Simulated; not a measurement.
# Run report: Ac₁₂HCl, molecular dynamics (part 2 of 2)

The same run, continued: Ac₁₂HCl (slab, 14 atoms in the cell); DFT PBEsol, scalar-relativistic, plane waves, PAW, no spin polarisation; cutoff 600 eV, 2×2×1 k-mesh, Fermi–Dirac smearing of 0.1 eV. One setting was made poor on purpose. The input holds or restrains some coordinates. It belongs to a series of runs on one base structure; here: dynamics from the last frame of the run before.

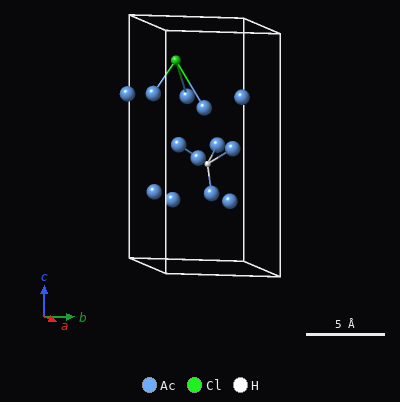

*The geometry at step 38 of the log (ball-and-stick view of the cell of the calculation, with the vacuum cut short, seen slightly off an axis).*

## Trajectory as extended XYZ (Å, eV, eV/Å), 14 of the 71 frames kept, from step=0 to step=70
```
14
Lattice="7.5095 0.0000 0.0000 3.7547 6.5034 0.0000 0.0000 0.0000 20.1315" Properties=species:S:1:pos:R:3:forces:R:3 step=0 time_fs=0.0 energy=-191372.14905 temperature=1400.0
Ac    1.8774    1.0839    1.0000    0.0166  -0.0099  -0.6236
Ac    5.6321    1.0839    1.0000    0.0474  -0.2166  -0.1296
Ac    3.7547    4.3356    1.0000   -0.2465   0.1482  -0.1585
Ac    7.5095    4.3356    1.0000    0.1334   0.1135  -0.1438
Ac    0.0840    2.1823    3.8693   -0.4646   0.1650   0.3350
Ac    3.6152    2.2260    3.8843    0.5632   0.0429   0.4423
Ac    1.8168    5.5532    4.3121    0.0499  -0.0104  -0.0253
Ac    5.5819    5.4336    3.9649    0.1022  -0.2503   0.2504
Ac    0.2296   -0.3092    7.3438    0.0458   0.4338  -0.0054
Ac    4.0839    0.1473    7.5661   -0.4173   0.2168  -0.1259
Ac    1.8162    3.1942    7.0870   -0.1506  -0.1784   0.0843
Ac    5.6763    3.3208    6.8239    0.3311  -0.4514  -0.0916
Cl    4.8274    0.8778   10.4615   -0.0145  -0.0248   0.2379
H     5.0308   -0.3697   10.8396    0.0037   0.0216  -0.0464
14
Lattice="7.5095 0.0000 0.0000 3.7547 6.5034 0.0000 0.0000 0.0000 20.1315" Properties=species:S:1:pos:R:3:forces:R:3 step=5 time_fs=15.0 energy=-191370.81082 temperature=1602.5
Ac    1.8774    1.0839    1.0000    0.0448  -0.0401  -0.4854
Ac    5.6321    1.0839    1.0000    0.0570  -0.1637  -0.1066
Ac    3.7547    4.3356    1.0000   -0.2183   0.1159  -0.1403
Ac    7.5095    4.3356    1.0000    0.0558   0.1416  -0.1424
Ac    0.0908    2.2185    3.8823   -0.4043   0.0115   0.2776
Ac    3.6422    2.2371    3.9231    0.4334  -0.0489   0.2062
Ac    1.7809    5.5320    4.2689    0.0400   0.1063  -0.0095
Ac    5.5200    5.4320    3.9947    0.1865  -0.1677  -0.0193
Ac    0.2604   -0.3490    7.3069   -0.1281   0.7796   0.3502
Ac    4.1319    0.1637    7.5533   -0.3424   0.1970   1.5901
Ac    1.8232    3.2257    7.0867   -0.2521  -0.3093   0.4324
Ac    5.6115    3.3226    6.8224    0.6800  -0.4761   0.2357
Cl    4.6620    0.9714   10.5090   -0.1309  -0.2652  -1.5072
H     5.3569   -1.4865   11.0715   -0.0215   0.1192  -0.6816
14
Lattice="7.5095 0.0000 0.0000 3.7547 6.5034 0.0000 0.0000 0.0000 20.1315" Properties=species:S:1:pos:R:3:forces:R:3 step=11 time_fs=33.0 energy=-191372.34118 temperature=2524.1
Ac    1.8774    1.0839    1.0000    0.0512  -0.0477  -0.2759
Ac    5.6321    1.0839    1.0000    0.0447  -0.1170  -0.1135
Ac    3.7547    4.3356    1.0000   -0.1881   0.0371  -0.0442
Ac    7.5095    4.3356    1.0000   -0.0461   0.1432  -0.1088
Ac    0.0818    2.2408    3.8922   -0.4252  -0.1379   0.1688
Ac    3.6556    2.2372    3.9980    0.3930  -0.2634  -0.0927
Ac    1.7397    5.4966    4.2139   -0.0139   0.3956  -0.0086
Ac    5.4389    5.4217    4.0406    0.3555  -0.0501  -0.2960
Ac    0.2906   -0.3743    7.2775   -0.3144   0.9720   0.4467
Ac    4.1597    0.1811    7.5484   -0.5830   0.0990   1.6899
Ac    1.8139    3.2644    7.0922   -0.1917  -0.5239   1.0969
Ac    5.5568    3.3092    6.8309    0.9980  -0.4733   0.4832
Cl    4.4613    1.1478   10.4919   -0.0299  -0.3195  -1.8019
H     5.6110   -2.8628    9.6148   -0.0501   0.2859  -1.1437
14
Lattice="7.5095 0.0000 0.0000 3.7547 6.5034 0.0000 0.0000 0.0000 20.1315" Properties=species:S:1:pos:R:3:forces:R:3 step=16 time_fs=48.0 energy=-191371.69836 temperature=2289.0
Ac    1.8774    1.0839    1.0000    0.0532  -0.0640  -0.1786
Ac    5.6321    1.0839    1.0000   -0.0068  -0.0716  -0.1140
Ac    3.7547    4.3356    1.0000   -0.1591  -0.0010  -0.0215
Ac    7.5095    4.3356    1.0000   -0.1047   0.1339  -0.1154
Ac    0.0585    2.2377    3.8971   -0.3655  -0.1923   0.1604
Ac    3.6437    2.2332    4.0651    0.3216  -0.4384  -0.2399
Ac    1.7096    5.4701    4.1475   -0.0592   0.4435   0.1343
Ac    5.3820    5.3935    4.0664    0.4828   0.1004  -0.4674
Ac    0.3170   -0.3900    7.2515   -0.3780   1.1340   0.4380
Ac    4.1743    0.2167    7.5610   -0.7486   0.0665   1.3998
Ac    1.7854    3.2834    7.0978   -0.1080  -0.5798   1.2444
Ac    5.5199    3.2845    6.8374    1.1300  -0.4012   0.5869
Cl    4.3107    1.3071   10.3600    0.1749  -0.4719  -1.5399
H     6.1174   -3.3197    9.9942   -0.2326   0.3419  -1.2872
14
Lattice="7.5095 0.0000 0.0000 3.7547 6.5034 0.0000 0.0000 0.0000 20.1315" Properties=species:S:1:pos:R:3:forces:R:3 step=22 time_fs=66.0 energy=-191371.01885 temperature=1222.7
Ac    1.8774    1.0839    1.0000    0.0486  -0.0763  -0.1142
Ac    5.6321    1.0839    1.0000   -0.0975  -0.0155  -0.1224
Ac    3.7547    4.3356    1.0000   -0.0901  -0.0417  -0.0885
Ac    7.5095    4.3356    1.0000   -0.1725   0.0977  -0.1962
Ac    0.0150    2.2308    3.9062   -0.2106  -0.2455   0.1411
Ac    3.6268    2.2229    4.1281    0.1123  -0.5482  -0.2621
Ac    1.6751    5.4477    4.0383   -0.0698   0.4026   0.3266
Ac    5.3230    5.3641    4.0791    0.6071   0.2689  -0.4909
Ac    0.3548   -0.3737    7.2337   -0.4695   1.0301   0.3697
Ac    4.1880    0.2401    7.6058   -0.7833  -0.3468   0.4882
Ac    1.7143    3.3012    7.0922   -0.0228  -0.3977   0.6859
Ac    5.4862    3.2401    6.8299    1.1917  -0.2077   0.5857
Cl    4.1568    1.4351   10.1739   -0.0029  -0.0237  -0.6790
H     6.7323   -3.3025   10.6585   -0.0407   0.1037  -0.6440
14
Lattice="7.5095 0.0000 0.0000 3.7547 6.5034 0.0000 0.0000 0.0000 20.1315" Properties=species:S:1:pos:R:3:forces:R:3 step=27 time_fs=81.0 energy=-191372.44587 temperature=2172.7
Ac    1.8774    1.0839    1.0000    0.0000  -0.0439  -0.0542
Ac    5.6321    1.0839    1.0000   -0.1333   0.0549  -0.1776
Ac    3.7547    4.3356    1.0000   -0.0469  -0.1009  -0.1548
Ac    7.5095    4.3356    1.0000   -0.2263   0.0169  -0.2357
Ac   -0.0084    2.2291    3.9119   -0.0661  -0.2319   0.0814
Ac    3.6283    2.2092    4.1653   -0.0316  -0.7263  -0.2681
Ac    1.6702    5.4410    3.9614   -0.1281   0.4357   0.4173
Ac    5.2736    5.3385    4.0795    0.7290   0.4542  -0.5622
Ac    0.3807   -0.3480    7.2246   -0.6904   0.7268   0.5429
Ac    4.1708    0.2656    7.6466   -0.6914  -0.7065  -0.1245
Ac    1.6807    3.3316    7.0802    0.2946  -0.2850   0.7650
Ac    5.4867    3.2274    6.8339    0.8818  -0.1211   0.9725
Cl    4.0440    1.5545   10.0051    0.2475  -0.5041   0.2625
H     7.0963   -3.0348    9.3162   -0.1387   1.0310  -1.4645
14
Lattice="7.5095 0.0000 0.0000 3.7547 6.5034 0.0000 0.0000 0.0000 20.1315" Properties=species:S:1:pos:R:3:forces:R:3 step=32 time_fs=96.0 energy=-191373.30009 temperature=2720.9
Ac    1.8774    1.0839    1.0000    0.0402  -0.0271  -0.0545
Ac    5.6321    1.0839    1.0000   -0.1816   0.0969  -0.1641
Ac    3.7547    4.3356    1.0000    0.0360  -0.1479  -0.2647
Ac    7.5095    4.3356    1.0000   -0.2954  -0.0144  -0.2958
Ac   -0.0235    2.2091    3.9093   -0.0106  -0.1155   0.0657
Ac    3.6304    2.1875    4.2024   -0.2663  -0.8456  -0.3533
Ac    1.6831    5.4324    3.8855   -0.3214   0.3661   0.3964
Ac    5.2310    5.3218    4.0647    0.8692   0.4231  -0.3897
Ac    0.3888   -0.3070    7.2143   -0.2470   2.2708   1.0296
Ac    4.1499    0.2794    7.6836   -0.4422  -1.3183  -1.1038
Ac    1.6618    3.3610    7.0701    0.2893  -0.1581   0.2823
Ac    5.5025    3.2218    6.8371    2.0293  -0.5458   1.2365
Cl    3.9512    1.6906    9.8486   -0.1100   0.8505   0.8179
H     7.5915   -2.1268    6.3617   -1.3896  -0.8348  -1.2024
14
Lattice="7.5095 0.0000 0.0000 3.7547 6.5034 0.0000 0.0000 0.0000 20.1315" Properties=species:S:1:pos:R:3:forces:R:3 step=38 time_fs=114.0 energy=-191373.57440 temperature=2186.5
Ac    1.8774    1.0839    1.0000    0.0087   0.0379  -0.0729
Ac    5.6321    1.0839    1.0000   -0.2120   0.1686  -0.2906
Ac    3.7547    4.3356    1.0000    0.3216  -0.1330  -3.5057
Ac    7.5095    4.3356    1.0000   -0.2628  -0.0628  -0.4958
Ac   -0.0316    2.2037    3.8966    0.0168  -0.1743   0.1729
Ac    3.6297    2.1552    4.2412   -0.3217  -0.8210  -0.1305
Ac    1.6818    5.4203    3.8125   -0.4838   0.2790   0.9331
Ac    5.1898    5.2910    4.0557    1.2172   0.6247  -0.1007
Ac    0.3907   -0.2374    7.2102   -0.4608   0.6623   0.0516
Ac    4.1358    0.2745    7.7163   -0.4952  -1.1412  -0.8918
Ac    1.6592    3.3777    7.0579    0.2993  -0.1515   0.1781
Ac    5.5419    3.2512    6.8430    0.7598  -0.0064   0.7501
Cl    3.8879    1.8784    9.7663   -0.1026   0.8922   0.5966
H     7.2095   -2.3367    2.8775   -0.2846  -0.1746   2.8057
14
Lattice="7.5095 0.0000 0.0000 3.7547 6.5034 0.0000 0.0000 0.0000 20.1315" Properties=species:S:1:pos:R:3:forces:R:3 step=43 time_fs=129.0 energy=-191371.60358 temperature=1495.7
Ac    1.8774    1.0839    1.0000    0.0654   0.0452  -0.1644
Ac    5.6321    1.0839    1.0000   -0.2998   0.1723  -0.3360
Ac    3.7547    4.3356    1.0000    0.0068  -0.2539  -0.3665
Ac    7.5095    4.3356    1.0000   -0.3510  -0.0294  -0.5383
Ac   -0.0260    2.2082    3.8921    0.0901  -0.1282   0.1457
Ac    3.6154    2.1153    4.2708   -2.4446  -6.2093   0.2299
Ac    1.6646    5.4199    3.7766    0.0208   0.0749   0.9345
Ac    5.1897    5.2847    4.0439    2.8738   3.5037  -0.2198
Ac    0.3799   -0.1834    7.2020   -0.4445   0.5221  -0.0105
Ac    4.1240    0.2624    7.7347   -0.4357  -0.3267  -0.0959
Ac    1.6685    3.3736    7.0455    0.3497  -0.0767   0.4040
Ac    5.5918    3.3025    6.8549    0.3401  -0.1046   0.6363
Cl    3.8405    2.1064    9.7657   -0.0070   0.2576  -0.3423
H     8.0078   -2.8012    4.1264    0.2360   2.5530  -0.2766
14
Lattice="7.5095 0.0000 0.0000 3.7547 6.5034 0.0000 0.0000 0.0000 20.1315" Properties=species:S:1:pos:R:3:forces:R:3 step=48 time_fs=144.0 energy=-191373.54996 temperature=3157.4
Ac    1.8774    1.0839    1.0000    0.0273  -0.0591  -0.0031
Ac    5.6321    1.0839    1.0000   -0.2561   0.1993  -0.2667
Ac    3.7547    4.3356    1.0000    0.0599  -0.2638  -0.3527
Ac    7.5095    4.3356    1.0000   -0.4246  -0.0844  -0.5317
Ac   -0.0085    2.2069    3.8991   -0.1059  -0.2124   0.0578
Ac    3.5903    2.0427    4.3197    0.0250  -0.3236  -0.2134
Ac    1.6363    5.4014    3.7674    0.1537   0.2579   1.0315
Ac    5.2269    5.3090    4.0235    0.6236   0.3541  -0.2798
Ac    0.3717   -0.1141    7.1973   -0.6780   0.1603  -0.1313
Ac    4.0972    0.2521    7.7441   -0.2425   0.2606   0.3432
Ac    1.6765    3.3700    7.0473   -1.7990  -1.2095   2.0146
Ac    5.6540    3.3670    6.8742   -0.1137  -0.1826   0.8664
Cl    3.8360    2.3361    9.7881    0.0114  -0.2139  -0.9182
H     6.9384   -2.2920    6.1481    2.7188   1.3172  -1.6165
14
Lattice="7.5095 0.0000 0.0000 3.7547 6.5034 0.0000 0.0000 0.0000 20.1315" Properties=species:S:1:pos:R:3:forces:R:3 step=54 time_fs=162.0 energy=-191372.89941 temperature=2577.9
Ac    1.8774    1.0839    1.0000    0.0444   0.0357  -0.0142
Ac    5.6321    1.0839    1.0000   -0.2181   0.2004  -0.2121
Ac    3.7547    4.3356    1.0000   -0.0153  -0.2887  -0.3213
Ac    7.5095    4.3356    1.0000   -0.3312  -0.1403  -0.6005
Ac    0.0052    2.2183    3.9148   -0.1822  -0.2387  -0.0794
Ac    3.5654    1.9734    4.3718    0.3852   0.0334  -0.2005
Ac    1.6043    5.3903    3.7841    0.4547   0.2357   0.9403
Ac    5.2800    5.3423    3.9932    0.2147   0.1346  -0.0999
Ac    0.3596    0.0013    7.1646   -0.6501  -0.4599   0.0526
Ac    4.0597    0.2506    7.7673   -0.1445   0.5461   0.3483
Ac    1.6708    3.3780    7.0468    0.4017   0.2000   0.2430
Ac    5.7466    3.4512    6.8871   -0.7686  -0.2883   0.7898
Cl    3.8179    2.5617    9.7917    0.2116  -1.3754   0.4360
H     7.3067   -2.8831    8.3476    0.5976   1.4054  -1.2822
14
Lattice="7.5095 0.0000 0.0000 3.7547 6.5034 0.0000 0.0000 0.0000 20.1315" Properties=species:S:1:pos:R:3:forces:R:3 step=59 time_fs=177.0 energy=-191372.82800 temperature=2683.7
Ac    1.8774    1.0839    1.0000    0.0963   0.0539  -0.0382
Ac    5.6321    1.0839    1.0000   -0.2278   0.1972  -0.2813
Ac    3.7547    4.3356    1.0000   -0.0259  -0.2833  -0.2561
Ac    7.5095    4.3356    1.0000   -0.3341  -0.1531  -0.5724
Ac    0.0019    2.2121    3.9265   -0.2382  -0.1913   0.1413
Ac    3.5555    1.9315    4.4016    0.4335   0.2858  -0.3243
Ac    1.5761    5.3994    3.8054    0.6430   0.1342   0.9299
Ac    5.3244    5.3788    3.9550   -0.0511   0.0451  -0.1907
Ac    0.3623    0.1216    7.1482   -0.4782  -0.5929   0.1383
Ac    4.0292    0.2492    7.7942   -0.1313   0.6671   0.6206
Ac    1.6531    3.3854    7.0365    1.0764   0.2244   0.7266
Ac    5.8082    3.5288    6.9043   -0.4839  -0.6361   0.2630
Cl    3.7730    2.6874    9.8120   -0.4302  -1.1824  -0.8250
H     8.6802   -2.3641    8.8569    0.1516   1.4314  -0.3315
14
Lattice="7.5095 0.0000 0.0000 3.7547 6.5034 0.0000 0.0000 0.0000 20.1315" Properties=species:S:1:pos:R:3:forces:R:3 step=65 time_fs=195.0 energy=-191373.79364 temperature=3215.4
Ac    1.8774    1.0839    1.0000    0.0915   0.1196  -0.0998
Ac    5.6321    1.0839    1.0000   -0.2513   0.1445  -0.2238
Ac    3.7547    4.3356    1.0000   -0.0898  -0.2661  -0.2420
Ac    7.5095    4.3356    1.0000   -0.2366  -0.1026  -0.6156
Ac   -0.0108    2.1939    3.9259   -0.2384   0.0669  -0.1021
Ac    3.5523    1.8878    4.4150    0.5404   0.7234  -0.1662
Ac    1.5765    5.4198    3.8374    0.6236  -0.1010   0.7864
Ac    5.3717    5.4196    3.8926   -0.1521  -0.4181   0.1489
Ac    0.3583    0.2485    7.1166   -0.9788  -0.4959  -0.4130
Ac    3.9722    0.2657    7.8222    0.1339   0.8749   0.6649
Ac    1.6271    3.3823    7.0516    1.4572   0.1235   0.7373
Ac    5.8685    3.6364    6.9445   -1.2755  -0.5544   0.4343
Cl    3.7013    2.7131    9.7883    0.1625  -0.2265  -1.1415
H     9.3689    0.5322    8.7166    0.2133   0.1117   0.2322
14
Lattice="7.5095 0.0000 0.0000 3.7547 6.5034 0.0000 0.0000 0.0000 20.1315" Properties=species:S:1:pos:R:3:forces:R:3 step=70 time_fs=210.0 energy=-191373.49387 temperature=3201.3
Ac    1.8774    1.0839    1.0000    0.0791   0.2089  -0.1568
Ac    5.6321    1.0839    1.0000   -0.2483   0.1525  -0.1746
Ac    3.7547    4.3356    1.0000   -0.0127  -0.2509  -0.2804
Ac    7.5095    4.3356    1.0000   -0.2021  -0.1387  -0.5960
Ac   -0.0158    2.1753    3.9365   -0.1388   0.1640  -0.0951
Ac    3.5737    1.8614    4.4403    0.4165   0.8053  -0.1693
Ac    1.5946    5.4396    3.8650    0.6309  -0.2360   0.6982
Ac    5.4169    5.4467    3.8448   -0.3548  -0.5289   0.3566
Ac    0.3501    0.3240    7.0752   -0.8905  -0.2077   0.1390
Ac    3.9339    0.2872    7.8592    0.4072   0.9350   0.6046
Ac    1.6095    3.3972    7.0839    1.4706   0.4037   1.2327
Ac    5.9015    3.7221    6.9969   -1.2550  -0.9487   0.8382
Cl    3.6309    2.6811    9.7229    0.0072  -0.3663  -1.0262
H     7.4035    2.6542    9.1832    0.0907   0.0078  -1.3709
```

The run was set up as follows.

## Input
```yaml
accuracy: low
crystal:
  lattice:
    - [7.509474, 0.0, 0.0]
    - [3.754737, 6.503395, 0.0]
    - [0.0, 0.0, 20.13146]
  atoms:
    - { symbol: Ac, position: [0.1666667, 0.1666667, 0.0496735] }
    - { symbol: Ac, position: [0.6666667, 0.1666667, 0.0496735] }
    - { symbol: Ac, position: [0.1666667, 0.6666667, 0.0496735] }
    - { symbol: Ac, position: [0.6666667, 0.6666667, 0.0496735] }
    - { symbol: Ac, position: [-0.15659804, 0.33556515, 0.19220254] }
    - { symbol: Ac, position: [0.31026948, 0.34228467, 0.19294498] }
    - { symbol: Ac, position: [-0.18502224, 0.85389992, 0.21419729] }
    - { symbol: Ac, position: [0.32557212, 0.83549581, 0.19695266] }
    - { symbol: Ac, position: [0.05435006, -0.04754701, 0.36479106] }
    - { symbol: Ac, position: [0.53251114, 0.0226475, 0.37583236] }
    - { symbol: Ac, position: [-0.003726, 0.49115648, 0.35203388] }
    - { symbol: Ac, position: [0.50057364, 0.51062818, 0.33896833] }
    - { symbol: Cl, position: [0.57535074, 0.13496872, 0.51965856] }
    - { symbol: H, position: [0.6983494, -0.05684497, 0.53843984] }
basis:
  ecutwfc: 600.0
kpoints:
  mp_grid: { grid: [2, 2, 1] }
hamiltonian:
  xc: pbesol
scf:
  occupations: { method: fermi_dirac, width: 0.1 }
  lower_state_search: "off"
  max_iter: 79
md:
  timestep: 3.0
  n_steps: 70
  ensemble: nvt_langevin
  temperature: 1400.0
  initial_velocities: maxwell_boltzmann
  seed: 890574
  friction: 0.005
  constraints: [{ sites: [0, 1, 2, 3] }]
```

Launch command:
```bash
dft run input.yaml --threads 4 --pin off --max-ram 10240MiB --backend cpu --events-out ev --progress --plain --runs-dir out
```

## Results in brief

```csv
quantity,value
outcome,finished
mean temperature over the second half,2576 K
trajectory,"70 steps, 210 fs"
ensemble,nvt_langevin
temperature in the input,1400.0 K
time step,3.0 fs
electrons treated,260
potential energy (free energy of the electrons) (last step),−191373.4939 eV
Fermi energy (last step),5.322 eV
"largest force (length of the vector) (last step), held atoms and coordinates included",1.961 eV/Å
hardware,"4 threads of Intel Xeon (Sapphire Rapids), 16 GiB of memory available, shared host"
wall time,22 min (CPU time 80 min)
peak memory,6.6 GiB
```

## Notes

The time step is long for the lightest atoms at this temperature, so the integration is inaccurate. The input asks for low accuracy. Spin–orbit coupling is left out, which matters for Ac. So short a trajectory is not equilibrated. The mean temperature stays far from the 1400 K of the thermostat over the second half: the run isn't equilibrated.
